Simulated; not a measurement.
## InF (model cell, started as CsCl type), mode at Γ of 115.4i cm⁻¹, pattern of space group no. 99: energy from the parent against largest atomic shift, fitted and tested on a withheld row

System: InF (model cell, started as CsCl type), mode at Γ of 115.4i cm⁻¹, pattern of space group no. 99, 1 In and 1 F in the cell. Cell as run: a = 3.271, b = 3.271, c = 3.271 Å, angles 90.0, 90.0, 90.0°, 2 atoms. From the study “InF (model cell, started as CsCl type): following an unstable mode”.

Method: DFT PBEsol, scalar-relativistic, plane waves, PAW. Settings shared by all rows: cutoff 420 eV, Methfessel-Paxton occupations, smearing width 0.2 eV. Each path keeps the symmetry of its pattern, so a lower phase may lie along a pattern not tried. A phonon run warned that its eigensolver left some bands unconverged in a pass. The starting cell was built on a prototype and not taken from a measurement, so the phase need not exist.

The table, with one value held back:

| largest atomic shift (Å) | energy from the parent (meV/atom) |
| --- | --- |
| 0 | 0.00 |
| 0.04 | -0.43 |
| 0.08 | -1.71 |
| 0.14 | -5.05 |
| 0.22 | -11.55 |
| 0.32 | -21.09 |
| 0.45 | -31.19 |
| 0.6 | ? |

**Question.** Fit the rows given and predict the energy from the parent at largest atomic shift = 0.6 Å.

**Law.** Measured from the parent, where it is zero, the energy is expanded in even powers of the amplitude, as for a mode whose two signs are alike. In symbols, E = c2 u² + c4 u⁴ + c6 u⁶, with energy from the parent in meV/atom.

**Fit.** Least squares on 6 rows gives c2 = -270.878, c4 = 692.415 and c6 = -569.687.

| largest atomic shift (Å) | computed | fit | computed − fit |
| --- | --- | --- | --- |
| 0.04 | -0.43 | -0.432 | 0.002 |
| 0.08 | -1.71 | -1.705 | -0.005 |
| 0.14 | -5.05 | -5.048 | -0.002 |
| 0.22 | -11.55 | -11.553 | 0.003 |
| 0.32 | -21.09 | -21.089 | -0.001 |
| 0.45 | -31.19 | -31.190 | 0.000 |

The quadratic term is negative, so the parent is unstable along this mode; the fit's minimum lies at u = 0.574 Å, 34.5 meV/atom down.

**Prediction.** At largest atomic shift = 0.6 Å the law predicts -34.358 meV/atom. The computed value is -32.25 meV/atom, 2.108 above the prediction (6.1 % of it). The row lies beyond the fitted rows, so this is an extrapolation. The miss is 810 times the rms residual of the fit, 0.003.

So the prediction fails: the law follows the fitted rows but not this one.

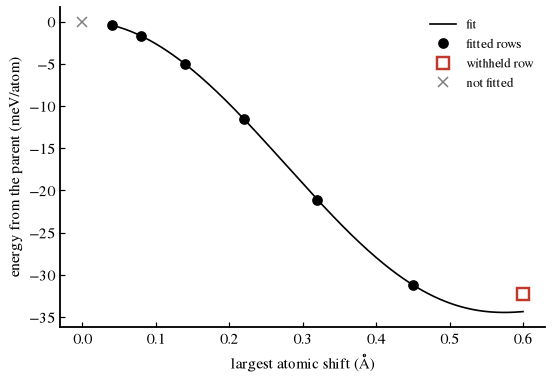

The rows, the fitted law and the withheld row.

Wall times in the study that this comes from, which may hold more runs than are used here (PBEsol, InF, 2 atoms, cutoff 420 eV), all on 4 threads of Arm Neoverse V2, shared host:

| run | k-mesh | q-mesh | runs | wall time |
| --- | --- | --- | --- | --- |
| SCF | 6×6×6 | – | 1 | 0.84 s |
| cell relaxation | 14×14×14 | – | 2 | 2.4 to 6.4 s each |
| cell relaxation | 16×16×16 | – | 1 | 4.1 s |
| DFPT phonons | 16×16×16 | – | 1 | 12 s |
| DFPT phonons | 16×16×16 | 4×4×4 | 1 | 5.8 min |
| SCF | 16×16×16 | – | 8 | 1.5 to 3.6 s each |

[Hosts, paths, dates, database ids (printed as entryN), source tags and the programs' standing remarks are cut or masked in the printed files.]
